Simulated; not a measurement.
# H on Si(100)-2x1, Cl-covered but for one site, underside capped with H: two geometries relaxed, part 2 of 3

Are the two ends of the hop by a lattice vector of the surface separate minima, and which lies lower? Each is relaxed from a guess. The slab cell is 2×2, and the adsorbate is set down on it by hand.

DFT r2SCAN, plane waves, PAW, scalar-relativistic, no spin polarisation.

**3. The log goes on: end point A relaxed**

Output, continued:

```text
preconditioner: auto → Resta (q_TF=auto, 1.834 Å⁻¹)  ε∞=2.5  [insulator: Δε(μ)=1.470 eV  Ē_g=9.011 eV  σ=0.020 eV  W_gap=1.00  n_scr=118 (ndim 8)  ℏωp=11.0 eV  f_vac=0.488  D(μ)=0.00/eV (n_scr^D=0)  ε∞_Penn≈2.5  vacuum switching on, ρ_ref=5.9e-3 e/Å³]
  Residual-converged pass: ⟨swp⟩=1.0  Hψ=364  notcnv=0  max |occ|·‖R‖ = 7.0e-9 eV (tolerance 1.0e-8 eV)  dr2=1.85e-5  dr2_τ=3.89e-7  dr2_onsite=9.66e-8  max |Δocc| = 0.0e0
relax step  16: F+E_penalty+E_count = -16176.60884468 eV  Δ(F+E_penalty+E_count) = -7.015e-2 eV  max|allowed force component| = 2.007e-1 eV/Å  Δτ_max = 0.2000 Å  (5 SCF iters, dr2 threshold 4.66e-5 eV, accepted)
preconditioner: auto → Resta (q_TF=auto, 1.834 Å⁻¹)  ε∞=2.5  [insulator: Δε(μ)=1.469 eV  Ē_g=9.014 eV  σ=0.020 eV  W_gap=1.00  n_scr=118 (ndim 8)  ℏωp=11.0 eV  f_vac=0.488  D(μ)=0.00/eV (n_scr^D=0)  ε∞_Penn≈2.5  vacuum switching on, ρ_ref=5.9e-3 e/Å³]
relax step  17: F+E_penalty+E_count = -16176.64423321 eV  Δ(F+E_penalty+E_count) = -3.539e-2 eV  max|allowed force component| = 1.207e-1 eV/Å  Δτ_max = 0.1941 Å  (5 SCF iters, dr2 threshold 1.67e-5 eV, accepted)
preconditioner: auto → Resta (q_TF=auto, 1.834 Å⁻¹)  ε∞=2.5  [insulator: Δε(μ)=1.476 eV  Ē_g=9.019 eV  σ=0.020 eV  W_gap=1.00  n_scr=118 (ndim 8)  ℏωp=11.0 eV  f_vac=0.488  D(μ)=0.00/eV (n_scr^D=0)  ε∞_Penn≈2.5  vacuum switching on, ρ_ref=5.9e-3 e/Å³]
  Residual-converged pass: ⟨swp⟩=1.2  Hψ=365  notcnv=0  max |occ|·‖R‖ = 6.8e-9 eV (tolerance 1.0e-8 eV)  dr2=1.38e-6  dr2_τ=3.37e-8  dr2_onsite=1.20e-8  max |Δocc| = 0.0e0
relax step  18: F+E_penalty+E_count = -16176.65018780 eV  Δ(F+E_penalty+E_count) = -5.955e-3 eV  max|allowed force component| = 4.723e-2 eV/Å  Δτ_max = 0.1181 Å  (6 SCF iters, dr2 threshold 5.27e-6 eV, accepted)
preconditioner: auto → Resta (q_TF=auto, 1.834 Å⁻¹)  ε∞=2.5  [insulator: Δε(μ)=1.472 eV  Ē_g=9.018 eV  σ=0.020 eV  W_gap=1.00  n_scr=118 (ndim 8)  ℏωp=11.0 eV  f_vac=0.488  D(μ)=0.00/eV (n_scr^D=0)  ε∞_Penn≈2.5  vacuum switching on, ρ_ref=5.9e-3 e/Å³]
relax step  19: F+E_penalty+E_count = -16176.65108667 eV  Δ(F+E_penalty+E_count) = -8.989e-4 eV  max|allowed force component| = 8.305e-3 eV/Å  Δτ_max = 0.0193 Å  (6 SCF iters, accepted)
NSCF: frozen V_eff on 4 k-points
the band table was solved once a step of the walk had ended and its energy, with any forces and stress, was formed, with the checks that follow a solve (3013 applications of the Hamiltonian). They found nothing against the state; the energy, forces and stress were not computed again (output.eigenvalues in the input reference)
preconditioner: auto → Resta (q_TF=auto, 1.834 Å⁻¹)  ε∞=2.5  [insulator: Δε(μ)=1.472 eV  Ē_g=9.013 eV  σ=0.020 eV  W_gap=1.00  n_scr=118 (ndim 8)  ℏωp=11.0 eV  f_vac=0.488  D(μ)=0.00/eV (n_scr^D=0)  ε∞_Penn≈2.5  vacuum switching on, ρ_ref=5.9e-3 e/Å³]
NSCF: frozen V_eff on 4 k-points
the band table was solved once a step of the walk had ended and its energy, with any forces and stress, was formed, with the checks that follow a solve (1883 applications of the Hamiltonian). They found nothing against the state; the energy, forces and stress were not computed again (output.eigenvalues in the input reference)
WARN: The output density's exchange-correlation potential varies sharply where the density is thin. Do not read a vacuum level from v_tot or v_xc, or from such a field of the output density. On a cell that repeats whose density bears no net charge and no dipole along the vacuum's axis use v_es (v_loc + v_h of the components); under efield.dipole_correction with no amplitude use v_es + v_field, which holds any external_charges[].barrier, or the levels of the report's work_function block, which leave it out; under a non-zero efield.amplitude the vacuum is tilted and has no level; on a cell that repeats and bears such a dipole with no correction it is tilted too, and efield.dipole_correction with no amplitude gives each side of its ramp a level where efield: is served; in a cell that repeats whose density bears a net charge (total_charge, or a fill off its count) it is curved and has none; of a slab under crystal.periodic whose density bears no net charge use v_es, which has a level on each side, short of where the two are joined; of another it falls or rises all the way out and has none; of a slab beside external_charges read slab_vacuum_level instead, which it has where they leave it neutral. The grid or the basis barely resolves most such structure, and the values can differ between equally converged runs; as a rule a tighter scf.convergence.dr2_threshold does not remove it. Where the density itself ripples (under the LDA too) a higher basis.ecutwfc lessens it. The files hold the spikes' plane waves up to the density's cutoff. Files: v_tot_of_output_density and the like, and their columns of v_z.tsv (output.write_potential); v_xc_of_output_density and the like, and their columns of v_comp_z.tsv (output.write_potential_components). Measured: with its Gaussian average of σ = 0.25 Å subtracted twice, the exchange-correlation potential is over 0.1 eV at 1643 of the grid points where the equally averaged density (valence and model cores) is under 1e-3 e/Å³, and 1.68 eV at the most among them, at an averaged density of 9.3e-4 e/Å³. The input density's (outcome.potential() and, of a run that writes arrays, v_tot and v_xc) is over 0.1 eV, so measured, at 1249 points of its own thin density, 1.68 eV at the most. See output.write_potential in the manual, Limitations
Free energy (F): -16176.651087 eV
Harris-Foulkes:  -16176.651087 eV  (|F-HF|=2.18e-8)
Internal energy: -16176.651087 eV  (E = F + TS)
E sigma→0 (E₀):  -16176.651087 eV
Fermi energy:    -0.390432 eV
--- Per-component energies (eV) ---
  E_band       = -706.274823
  E_kinetic    = 1397.986572
  E_local      = -19754.108535  (includes V_loc(G=0)·N_el)
  E_nonlocal   = 541.744646
  E_hartree    = 9300.085177
  E_xc         = -1443.555379
  E_vxc        = -1512.664719  (∫ρ·V_xc dr)
  E_paw        = -12375.565048  (= ΣΔE_a)
  E_vpaw       = -47.350252  (= ΣTr[D̂ρ^β])
  E_aug_tail   = -0.000438  (compensation charges beyond the density's cutoff)
  E_vtau       = 67.949199  (kinetic-family band-sum trace: ∫τ·v_τ [+ j·A + Jᵃ·Aᵃ] dr)
  E_ewald      = 6158.699800
  E_core_change = -1.937882  (= ΣΔE_core)
  E_smearing   = -0.000000  (= −TS)
  E_closure    = 0.000000  (closes the sum)
  Σ components = -16176.651087   (vs F -16176.651087, Δ=0.00e0)
--- Forces (eV/Å), atoms counted from 1 ---
  atom   1  H     -0.80736543    -0.08332739     0.10124236
  atom   2  H      0.80710875    -0.08225885     0.10178302
  atom   3  H     -0.80778706    -0.08642496     0.10147034
  atom   4  H      0.80758288    -0.08554617     0.10194550
  atom   5  H     -0.80787728     0.08109792     0.10104458
  atom   6  H      0.80744649     0.07989850     0.10190076
  atom   7  H     -0.80665537     0.08657415     0.10462278
  atom   8  H      0.80639403     0.08569440     0.10517470
  atom   9  Si     0.00084425    -0.26496718    -0.21136818
  atom  10  Si     0.00053451    -0.26595940    -0.21236575
  atom  11  Si     0.00186195     0.25975398    -0.20089238
  atom  12  Si     0.00065295     0.28689742    -0.19446055
  atom  13  Si     0.00072271    -0.00031042     0.00105751
  atom  14  Si    -0.00124925    -0.00828658    -0.00017422
[...]
  atom  15  Si     0.00071321     0.00103385     0.00069815
  atom  16  Si     0.00006589    -0.00587858     0.00004297
  atom  17  Si    -0.00068922     0.00309953    -0.00257215
  atom  18  Si    -0.00212783     0.00170058    -0.00214501
  atom  19  Si     0.00207437    -0.00179855    -0.00232654
  atom  20  Si    -0.00143734    -0.00147307    -0.00110837
  atom  21  Si    -0.00103778    -0.00002550    -0.00077966
  atom  22  Si    -0.00012184     0.00047644    -0.00110612
  atom  23  Si     0.00039003    -0.00107051     0.00397565
  atom  24  Si     0.00026628    -0.00231682     0.00281160
  atom  25  Si    -0.00007291    -0.00202094     0.00293995
  atom  26  Si    -0.00111699     0.00199854     0.00096980
  atom  27  Si     0.00187887    -0.00107340    -0.00667477
  atom  28  Si     0.00046253    -0.00016612    -0.00318172
  atom  29  Cl    -0.00204104    -0.00006241    -0.00180196
  atom  30  Cl    -0.00042520     0.00751543     0.00423982
  atom  31  Cl     0.00022650    -0.00200272     0.00308977
  atom  32  H      0.00087090    -0.00057980     0.00197784
  max |Σ_I F_I| component: 1.91e-4 eV/Å
--- Band table (eV) ---
  k-point 0: bands = ["-17.4259", "-17.3242", "-17.2190", "-12.8300", "-11.6539", "-10.9336", "-10.8643", "-10.8558", "-10.4963", "-10.2317", "-9.8904", "-9.7573", "-8.7742", "-8.7594", "-8.6614", "-8.6299", "-8.1355", "-7.7678", "-7.6342", "-7.1897", "-7.1533", "-7.0983", "-7.0496", "-6.8649", "-5.7523", "-5.4623", "-5.3555", "-5.3121", "-4.9213", "-4.9028", "-4.7756", "-4.5950", "-4.2415", "-4.0154", "-4.0014", "-3.9500", "-3.8019", "-3.6948", "-3.6257", "-3.4586", "-3.3176", "-3.1936", "-2.9533", "-2.8602", "-2.7229", "-2.6616", "-2.5287", "-2.2718", "-1.9584", "-1.9423", "-1.8903", "-1.8284", "-1.6538", "-1.5052", "-1.3517", "0.3456", "0.7691", "0.7921", "1.2612", "1.3398", "1.4182", "1.5633", "1.9108", "1.9482", "1.9603", "2.0694", "2.5432", "2.5611", "2.6844", "2.6973", "2.7804", "2.9220", "2.9681", "3.1732", "3.3914", "3.5799", "3.6415", "3.8148", "4.1285", "4.2390", "4.3438", "4.5057", "4.5720", "4.6241", "4.7449", "4.8091", "4.8765"]
  k-point 1: bands = ["-17.3967", "-17.3333", "-17.2411", "-12.5023", "-12.0059", "-11.3630", "-10.7382", "-10.5244", "-10.3923", "-10.1983", "-10.1346", "-9.8388", "-9.6506", "-9.4602", "-8.2201", "-7.6470", "-7.6407", "-7.4321", "-7.2668", "-7.2342", "-7.1859", "-6.9427", "-6.9070", "-6.0968", "-5.9872", "-5.7541", "-5.3577", "-5.0730", "-4.9226", "-4.8652", "-4.6625", "-4.5709", "-4.5595", "-4.1885", "-4.1569", "-4.0175", "-3.9827", "-3.7348", "-3.6780", "-3.5949", "-3.2204", "-3.2101", "-3.1758", "-2.9935", "-2.9759", "-2.9317", "-2.7083", "-2.7054", "-2.5811", "-2.5483", "-2.4141", "-2.1409", "-2.0810", "-1.4520", "-1.1265", "0.6154", "0.9627", "1.4105", "1.4391", "1.5545", "1.7350", "1.8397", "1.9900", "2.2070", "2.3949", "2.5554", "2.5653", "2.6143", "2.7462", "2.8281", "3.2537", "3.3425", "3.4267", "3.5712", "3.7106", "3.7617", "4.3431", "4.4145", "4.5237", "4.5743", "4.6424", "4.7478", "4.7725", "4.8494", "4.9345", "5.0215", "5.2112"]
  k-point 2: bands = ["-17.4082", "-17.3206", "-17.2416", "-12.2891", "-12.2743", "-11.2018", "-11.1658", "-10.2984", "-10.2974", "-9.9745", "-9.9347", "-9.7119", "-9.6867", "-9.4612", "-9.4073", "-7.8152", "-7.8121", "-7.2521", "-7.2504", "-7.1564", "-7.1337", "-6.3449", "-6.2558", "-5.6599", "-5.6583", "-5.6256", "-5.5277", "-5.2501", "-4.8853", "-4.7524", "-4.7311", "-4.6209", "-4.5031", "-4.2640", "-4.1314", "-4.0926", "-4.0027", "-3.7922", "-3.7766", "-3.7372", "-3.7106", "-3.6689", "-3.5415", "-3.4244", "-3.3563", "-2.9053", "-2.8355", "-2.5722", "-2.5009", "-2.3392", "-2.2893", "-1.8678", "-1.8079", "-1.5655", "-1.5630", "1.2818", "1.3008", "1.5286", "1.6462", "1.7124", "1.7170", "1.8180", "2.0227", "2.3251", "2.3669", "2.4723", "2.4914", "2.5744", "2.6305", "2.9304", "2.9319", "3.2562", "3.4095", "3.8990", "3.9525", "3.9966", "4.1588", "4.2987", "4.3480", "4.3632", "4.5178", "4.6160", "4.6166", "4.9680", "5.1403", "5.2027", "5.2563"]
  k-point 3: bands = ["-17.3746", "-17.3204", "-17.2773", "-11.9546", "-11.9329", "-11.4742", "-11.4637", "-10.8971", "-10.8566", "-10.2987", "-10.2788", "-9.2934", "-9.2250", "-8.9192", "-8.8913", "-7.8952", "-7.8790", "-7.4379", "-7.4120", "-6.3450", "-6.3342", "-6.2904", "-6.1929", "-5.7377", "-5.5434", "-5.1586", "-5.1562", "-5.0237", "-4.9275", "-4.8966", "-4.8608", "-4.7329", "-4.5243", "-4.5005", "-4.4085", "-4.4084", "-4.2857", "-4.0623", "-4.0127", "-3.9555", "-3.9428", "-3.7019", "-3.6860", "-3.4946", "-3.2768", "-3.2754", "-3.2204", "-2.6993", "-2.6907", "-2.4019", "-2.3515", "-2.2402", "-2.2105", "-1.9289", "-1.9048", "1.4397", "1.4509", "1.4861", "1.5821", "2.0682", "2.1613", "2.5313", "2.6482", "2.9941", "3.0023", "3.0073", "3.0982", "3.2554", "3.2948", "3.6800", "3.6978", "3.8632", "3.9261", "4.0899", "4.1217", "4.2130", "4.3425", "4.3772", "4.4160", "4.6222", "4.6595", "4.7844", "4.7983", "4.8144", "4.8382", "4.8408", "4.9014"]
--- Relaxed structure (19 steps of the walk, 19 accepted, 0 SCFs on fresh bases) ---
  F+E_penalty+E_count = -16176.65108667 eV   max|allowed force component| = 8.305e-3 eV/Å
  atoms:
    - { symbol: H, position: [0.40939200000000003, 0.0, 0.0494566] }
    - { symbol: H, position: [0.090608, 0.0, 0.0494566] }
    - { symbol: H, position: [0.9093920000000001, 0.0, 0.0494566] }
    - { symbol: H, position: [0.5906080000000001, 0.0, 0.0494566] }
    - { symbol: H, position: [0.40939200000000003, 0.5000000000000001, 0.0494566] }
    - { symbol: H, position: [0.090608, 0.5000000000000001, 0.0494566] }
    - { symbol: H, position: [0.9093920000000001, 0.5000000000000001, 0.0494566] }
    - { symbol: H, position: [0.5906080000000001, 0.5000000000000001, 0.0494566] }
    - { symbol: Si, position: [0.25000000000000006, 0.0, 0.09226129999999999] }
    - { symbol: Si, position: [0.7500000000000001, 0.0, 0.09226129999999999] }
    - { symbol: Si, position: [0.25000000000000006, 0.5000000000000001, 0.09226129999999999] }
    - { symbol: Si, position: [0.7500000000000001, 0.5000000000000001, 0.09226129999999999] }
    - { symbol: Si, position: [0.25010607662089573, 0.24992474738466722, 0.15594896649138998] }
    - { symbol: Si, position: [0.7500974006528085, 0.2500066961953695, 0.1558474991037035] }
    - { symbol: Si, position: [0.2499880967369125, 0.7499712616317308, 0.16141905145009966] }
    - { symbol: Si, position: [0.7499906064835506, 0.7502247777135113, 0.16157981197393662] }
    - { symbol: Si, position: [-0.00020218019677859455, 0.2492041890147647, 0.22078967622980283] }
    - { symbol: Si, position: [0.5004250210254435, 0.24920101758983462, 0.2208121735380876] }
    - { symbol: Si, position: [0.0003150695548171873, 0.7502233485874819, 0.2308830336309702] }
    - { symbol: Si, position: [0.49967258025306033, 0.7502332982606925, 0.23088811845299517] }
    - { symbol: Si, position: [0.0015846058770276983, 0.011350555819930106, 0.293690198808895] }
    - { symbol: Si, position: [0.49859268405419116, 0.011328796594671843, 0.29373696521204756] }
    - { symbol: Si, position: [0.0002131643756735158, 0.48835419994100854, 0.2930978740696488] }
    - { symbol: Si, position: [0.4997228163237683, 0.4883717570413582, 0.2931120884720084] }
    - { symbol: Si, position: [0.25004125482556755, 0.09187290536553082, 0.3545012195443422] }
    - { symbol: Si, position: [0.7501433121444636, 0.09191461300107635, 0.3524649210284254] }
    - { symbol: Si, position: [0.2499502140665521, 0.4065503459645177, 0.3529938999765507] }
    - { symbol: Si, position: [0.7499748615632916, 0.4073743767688052, 0.35261938564847295] }
    - { symbol: Cl, position: [0.7505392914704133, 0.003519562426341265, 0.4491030091538043] }
    - { symbol: Cl, position: [0.2500360652575608, 0.506454825548025, 0.44809561357232797] }
    - { symbol: Cl, position: [0.7500237909892197, 0.49689137482952844, 0.448883865880065] }
    - { symbol: H, position: [0.2498975550227018, 1.0264120209416017, 0.4237521620757034] }
```

It took 10 min on 4 threads of Arm Neoverse V1, shared host; peak memory 4.9 GiB.

The steps of the relaxation:

| step | energy from step 1 (eV/cell) | largest force component (eV/Å) |
| --- | --- | --- |
| 1 | 0.0000 | 1.5404 |
| 2 | -0.6928 | 0.5875 |
| 3 | -0.8894 | 0.5754 |
| 4 | -1.0924 | 0.7476 |
| 5 | -1.3400 | 0.9550 |
| 6 | -1.6596 | 1.2177 |
| 7 | -2.0797 | 1.5417 |
| 8 | -2.6308 | 1.8990 |
| 9 | -3.2531 | 2.1208 |
| 10 | -3.8957 | 1.9213 |
| 11 | -4.3440 | 0.8608 |
| 12 | -4.6207 | 0.7079 |
| 13 | -4.8046 | 0.5291 |
| 14 | -4.9521 | 0.4507 |
| 15 | -5.0567 | 0.3119 |
| 16 | -5.1268 | 0.2007 |
| 17 | -5.1622 | 0.1207 |
| 18 | -5.1682 | 0.0472 |
| 19 | -5.1691 | 0.0083 |

Step 1 is the start. 12 atoms are held fixed.

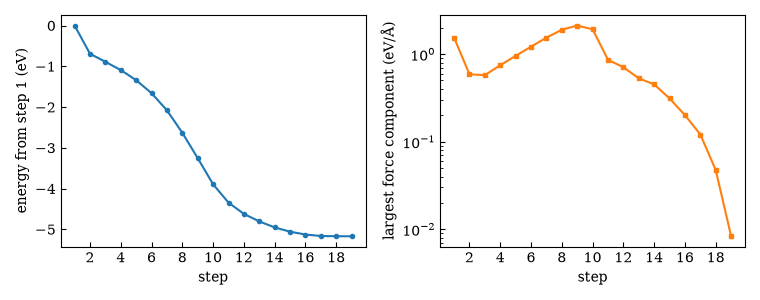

How energy and force went from step to step.

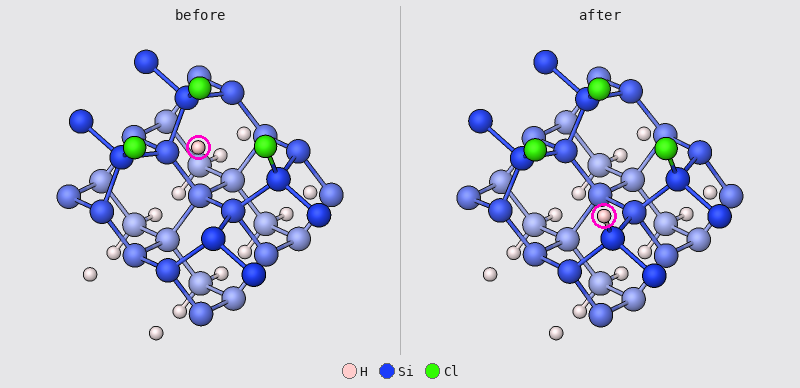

Before and after, at one scale. Each atom of the cell is drawn once, at one copy chosen for all pictures, so bonds across the cell's faces may be missing, with copies of the slab's atoms added to fill out the patch; deeper layers are paler.

Largest move: H32, 3.01 Å.

**4. End point B**

The second end starts from a geometry with the move made by hand.

File input.yaml:

```yaml
crystal:
  lattice:
    - [7.67918, 0.0, 0.0]
    - [0.0, 7.67918, 0.0]
    - [0.0, 0.0, 20.219735]
  atoms:
    - { symbol: H, position: [0.40939201, 0.0, 0.04945663] }
    - { symbol: H, position: [0.09060797, 0.0, 0.04945663] }
    - { symbol: H, position: [0.90939198, 0.0, 0.04945663] }
    - { symbol: H, position: [0.59060795, 0.0, 0.04945663] }
    - { symbol: H, position: [0.40939201, 0.49999998, 0.04945663] }
    - { symbol: H, position: [0.09060797, 0.49999998, 0.04945663] }
    - { symbol: H, position: [0.90939198, 0.49999998, 0.04945663] }
    - { symbol: H, position: [0.59060795, 0.49999998, 0.04945663] }
    - { symbol: Si, position: [0.24999999, 0.0, 0.09226135] }
    - { symbol: Si, position: [0.74999997, 0.0, 0.09226135] }
    - { symbol: Si, position: [0.24999999, 0.49999998, 0.09226135] }
    - { symbol: Si, position: [0.74999997, 0.49999998, 0.09226135] }
    - { symbol: Si, position: [0.24999999, 0.24999999, 0.15939873] }
    - { symbol: Si, position: [0.74999997, 0.24999999, 0.15939873] }
    - { symbol: Si, position: [0.24999999, 0.74999997, 0.15939873] }
    - { symbol: Si, position: [0.74999997, 0.74999997, 0.15939873] }
    - { symbol: Si, position: [0.0, 0.24999999, 0.2265361] }
    - { symbol: Si, position: [0.49999998, 0.24999999, 0.2265361] }
    - { symbol: Si, position: [0.0, 0.74999997, 0.2265361] }
    - { symbol: Si, position: [0.49999998, 0.74999997, 0.2265361] }
    - { symbol: Si, position: [0.0, 0.0, 0.29367348] }
    - { symbol: Si, position: [0.49999998, 0.0, 0.29367348] }
    - { symbol: Si, position: [0.0, 0.49999998, 0.29367348] }
    - { symbol: Si, position: [0.49999998, 0.49999998, 0.29367348] }
    - { symbol: Si, position: [0.24999999, 0.09690689, 0.3558652] }
    - { symbol: Si, position: [0.74999997, 0.09690689, 0.3558652] }
    - { symbol: Si, position: [0.24999999, 0.40309309, 0.3558652] }
    - { symbol: Si, position: [0.74999997, 0.40309309, 0.3558652] }
    - { symbol: Cl, position: [0.74999997, -0.00124223, 0.45597707] }
    - { symbol: Cl, position: [0.24999999, 0.5012422, 0.45597707] }
    - { symbol: Cl, position: [0.74999997, 0.5012422, 0.45597707] }
    - { symbol: H, position: [0.49488812, 0.73134126, 0.44064551] }
basis:
  ecutwfc: 500.0
kpoints:
  mp_grid: { grid: [2, 2, 1] }
hamiltonian:
  xc: r2scan
  pseudopotentials: { kind: paw, paw: { folder: soft_1 } }
scf:
  occupations: { method: gaussian, width: 0.02 }
  lower_state_search: "off"
relax:
  f_tol: 0.03
  max_steps: 60
  adjacent_minimum: "off"
  constraints: [{ sites: [0, 1, 2, 3, 4, 5, 6, 7, 8, 9, 10, 11] }]
```

The run is started by

```console
$ dft run input.yaml --threads 4 --pin off --max-ram 10240MiB --backend cpu --events-out ev --progress --plain --runs-dir out
```

What it wrote, shortened:

```text
Warning: RAYON_NUM_THREADS=4 ignored (pool sized by the plan → 4); use --threads N
[...]
[... 5 set-up lines as earlier in the session ...]
[...]
Crystal: 32 atoms, lattice volume = 1192.354 Å³
[...]
relax step  10: F+E_penalty+E_count = -16175.59273554 eV  Δ(F+E_penalty+E_count) = -6.016e-1 eV  max|allowed force component| = 1.662e0 eV/Å  Δτ_max = 0.1950 Å  (5 SCF iters, dr2 threshold 1.00e-4 eV, accepted)
[...]
relax step  11: F+E_penalty+E_count = -16175.95886259 eV  Δ(F+E_penalty+E_count) = -3.661e-1 eV  max|allowed force component| = 7.103e-1 eV/Å  Δτ_max = 0.1948 Å  (5 SCF iters, dr2 threshold 1.00e-4 eV, accepted)
[...]
```

(Part 2 of 3 ends here.)
